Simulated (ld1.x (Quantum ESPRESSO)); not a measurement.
**K: generating and testing a PAW potential**

Aim: build the potential from the settings below, then test how well it stands in for the atom: other configurations, scattering, ghost states and the plane-wave cutoff that it needs.

Program: ld1.x (Quantum ESPRESSO) 7.5. Reference atom: LDA (PW92), scalar-relativistic, spherical and spin-unpolarised. All values are calculated.

## Step 1: The atom and the settings

The settings as typed:

| Item | Value |
| --- | --- |
| element | potassium (K, Z = 19) |
| type | PAW |
| frozen core | [Ne] |
| valence charge | 9 |
| reference configuration | 3s2 3p6 3d0 4s0.5 4p0 (charge +0.5) |
| partial waves | 3s (bound): rcut 1.70, rcutus 2.05 bohr; 4s (bound): rcut 1.70, rcutus 2.05 bohr; 3p (bound): rcut 2.05, rcutus 2.40 bohr; 4p (bound, empty): rcut 2.05, rcutus 2.40 bohr; 3d (bound, empty): rcut 2.35, rcutus 3.15 bohr; 3d channel at 2.75 Ry: rcut 2.35, rcutus 3.15 bohr |
| local potential | all-electron potential smoothed inside 1.90 bohr (lloc = -1) |
| core correction | Bessel-smoothed model core, default radius (core density twice the valence density) |
| augmentation charge | BESSEL, radius 1.85 bohr |

## Step 2: Generating the potential

K.in

```
 &input
   title='K', zed=19., rel=1, dft='PW', iswitch=3,
   config='[Ar] 3d0 4s0.5 4p0',
   nld=3, rlderiv=3.40, eminld=-5.0, emaxld=5.0, deld=0.02
 /
 &inputp
   pseudotype=3, lpaw=.true., tm=.true., lloc=-1, rcloc=1.90,
   nlcc=.true., new_core_ps=.true.,
   which_augfun='BESSEL', rmatch_augfun=1.85,
   file_pseudopw='K.UPF', file_wfcaegen='ae.wfc', file_wfcncgen='nc.wfc', file_beta='beta', file_chi='chi', file_wfcusgen='us.wfc'
 /
6
3S  1  0   2.00   0.00  1.70  2.05  0.0
4S  2  0   0.50   0.00  1.70  2.05  0.0
3P  2  1   6.00   0.00  2.05  2.40  0.0
4P  3  1   0.00   0.00  2.05  2.40  0.0
3D  3  2   0.00   0.00  2.35  3.15  0.0
3D  3  2   0.00   2.75  2.35  3.15  0.0
 &test
   configts(1)='3s2 3p6 3d0 4s0.5 4p0'
 /
```

The run is started by

```console
$ ld1.x < K.in > K.out
```

What the program wrote to K.out (without the banner and most projector matrices):

```text
     Program LD1 v.7.5
     --------------------------- All-electron run ----------------------------

     K
     scalar relativistic calculation

     atomic number is 19.00
     dft =PW   lsd =0 sic =0 latt =0  beta=0.20 tr2=1.0E-14
     Exchange-correlation= PW
                           (   1   4   0   0   0   0   0)
     mesh =1165 r(mesh) = 100.03909 a.u. xmin = -7.00 dx = 0.01250
     1 Ry =  13.60569312 eV, c = 137.03599908

     n l     nl                  e(Ry)          e(Ha)          e(eV)
     1 0     1S 1( 2.00)      -258.3057      -129.1528     -3514.4279
     2 0     2S 1( 2.00)       -26.1029       -13.0515      -355.1482
     2 1     2P 1( 6.00)       -20.7940       -10.3970      -282.9169
     3 0     3S 1( 2.00)        -2.7974        -1.3987       -38.0599
     3 1     3P 1( 6.00)        -1.5950        -0.7975       -21.7014
     3 2     3D 1( 0.00)        -0.1222        -0.0611        -1.6621
     4 0     4S 1( 0.50)        -0.3254        -0.1627        -4.4266
     4 1     4P 1( 0.00)        -0.1811        -0.0906        -2.4641

     final scf error:  8.6E-15 reached in  27 iterations

     Etot =   -1200.991547 Ry,    -600.495774 Ha,  -16340.322436 eV

     Ekin =    1207.387497 Ry,     603.693749 Ha,   16427.343771 eV
     Encl =   -2857.479521 Ry,   -1428.739761 Ha,  -38877.989469 eV
     Eh   =     512.554103 Ry,     256.277051 Ha,    6973.653833 eV
     Exc  =     -63.453627 Ry,     -31.726813 Ha,    -863.330571 eV

     normalization and overlap integrals

     s(1S/1S) =  1.000000  <r> =   0.0812  <r2> =    0.0089  r(max) =   0.0533
     s(2S/2S) =  1.000000  <r> =   0.3890  <r2> =    0.1795  r(max) =   0.3184
     s(2P/2P) =  1.000000  <r> =   0.3512  <r2> =    0.1530  r(max) =   0.2640
     s(3S/3S) =  1.000000  <r> =   1.2697  <r2> =    1.8702  r(max) =   1.0704
     s(3P/3P) =  1.000000  <r> =   1.4340  <r2> =    2.4487  r(max) =   1.1538
     s(3D/3D) =  1.000000  <r> =   4.5761  <r2> =   28.2919  r(max) =   2.4426
     s(4S/4S) =  1.000000  <r> =   4.4815  <r2> =   23.0144  r(max) =   3.7832
     s(4P/4P) =  1.000000  <r> =   5.9225  <r2> =   40.1966  r(max) =   5.0433

     ------------------------ End of All-electron run ------------------------

     --------------------- Generating PAW atomic setup --------------------

      Generating local potential from pseudized AE potential:
      Matching radius rcloc =   1.9000

      Local pseudo, rcloc= 1.879 Estimated cut-off energy=     6.85 Ry

      Computing core charge for nlcc:

       r > 0.66 : true rho core
      Core charge pseudized with two Bessel functions
      Integrated core pseudo-charge :   5.69
      Wfc-us  3S rcutus= 2.025  Estimated cut-off energy=    12.99 Ry
      Wfc-us  4S rcutus= 2.025  Estimated cut-off energy=    26.36 Ry
      Wfc-us  3P rcutus= 2.412  Estimated cut-off energy=    14.43 Ry
      Wfc-us  4P rcutus= 2.412  Estimated cut-off energy=    27.18 Ry
      Wfc-us  3D rcutus= 3.176  Estimated cut-off energy=    11.02 Ry
      Wfc-us  3D rcutus= 3.176  Estimated cut-off energy=    13.91 Ry

     Required augmentation: BESSEL   radius:    1.850000
     Suggested rho cutoff for augmentation:  28.84 Ry

     Estimated PAW energy = -109.666240 Ryd

     The PAW screened D coefficients
     1.83691     0.95478     0.00000     0.00000     0.00000     0.00000
     0.95478     0.33542     0.00000     0.00000     0.00000     0.00000
     0.00000     0.00000    -0.82502     0.05248     0.00000     0.00000
     0.00000     0.00000     0.05248    -0.04880     0.00000     0.00000
     0.00000     0.00000     0.00000     0.00000    -0.08531     0.05843
     0.00000     0.00000     0.00000     0.00000     0.05843     0.40293

     The PAW descreened D coefficients (US)
     0.71265     0.08271     0.00000     0.00000     0.00000     0.00000
     0.08271    -0.11188     0.00000     0.00000     0.00000     0.00000
     0.00000     0.00000     1.31262    -0.23024     0.00000     0.00000
     0.00000     0.00000    -0.23024    -0.40288     0.00000     0.00000
     0.00000     0.00000     0.00000     0.00000     0.78276     0.92364
     0.00000     0.00000     0.00000     0.00000     0.92364     0.56786

     ------------------- End of pseudopotential generation -------------------

     [... the all-electron block is printed once more ...]


     Computing logarithmic derivative in   3.40189
     Computing logarithmic derivative in   3.40189
     Computing the partial wave expansion
     R is outside the sphere for l=    0 j= 0.00
     R is outside the sphere for l=    0 j= 0.00
     R is outside the sphere for l=    1 j= 0.00
     R is outside the sphere for l=    1 j= 0.00
     R is outside the sphere for l=    2 j= 0.00
     R is outside the sphere for l=    2 j= 0.00

     ---------------------- Testing the pseudopotential ----------------------

     K
     scalar relativistic calculation

     atomic number is 19.00   valence charge is  9.00
     dft = SLA  PW   NOGX NOGC   lsd =0 sic =0 latt =0  beta=0.20 tr2=1.0E-14
     mesh =1165 r(mesh) = 100.03909 xmin = -7.00 dx = 0.01250

     n l     nl             e AE (Ry)        e PS (Ry)    De AE-PS (Ry)
     1 0     3S   1( 2.00)       -2.79735       -2.79735       -0.00001
     2 1     3P   1( 6.00)       -1.59502       -1.59502       -0.00001
     3 2     3D   1( 0.00)       -0.12216       -0.12216       -0.00000
     2 0     4S   1( 0.50)       -0.32535       -0.32535       -0.00000
     3 1     4P   1( 0.00)       -0.18111       -0.18110       -0.00000

     eps = 1.1E-16  iter =  6

     Etot =   -1200.991547 Ry,    -600.495774 Ha,  -16340.322436 eV
     Etotps =  -109.666237 Ry,     -54.833119 Ha,   -1492.085169 eV

     Ekin =      70.434204 Ry,      35.217102 Ha,     958.306163 eV
     Encl =    -160.427802 Ry,     -80.213901 Ha,   -2182.731444 eV
     Ehrt =      43.781005 Ry,      21.890503 Ha,     595.670920 eV
     Ecxc =     -63.453644 Ry,     -31.726822 Ha,    -863.330808 eV
     (Ecc =     -16.430228 Ry,      -8.215114 Ha,    -223.544642 eV)

     ---------------------- End of pseudopotential test ----------------------
```

It took 2.4 s on 1 thread of Neoverse-V1, shared host. (Generation and the later configuration tests together.)

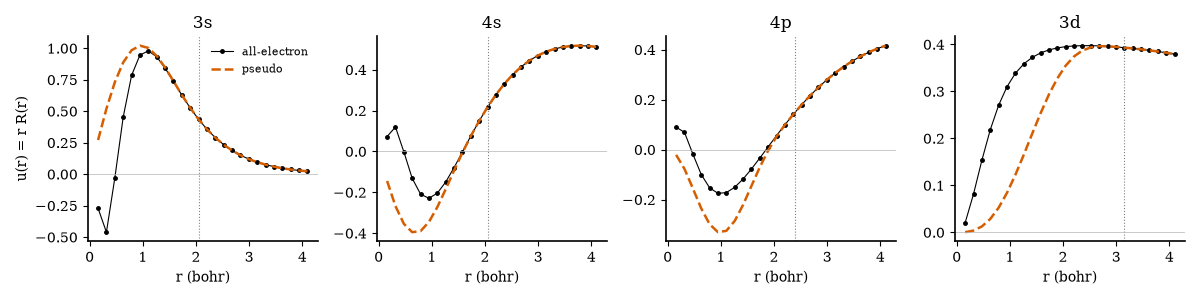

Bound waves of the atom and their pseudo partners (3s, 4s, 4p, 3d), with the matching radii dotted. The curves join 26 sampled radii, too few to resolve the innermost nodes.

(Part 1 of 2 ends here.)
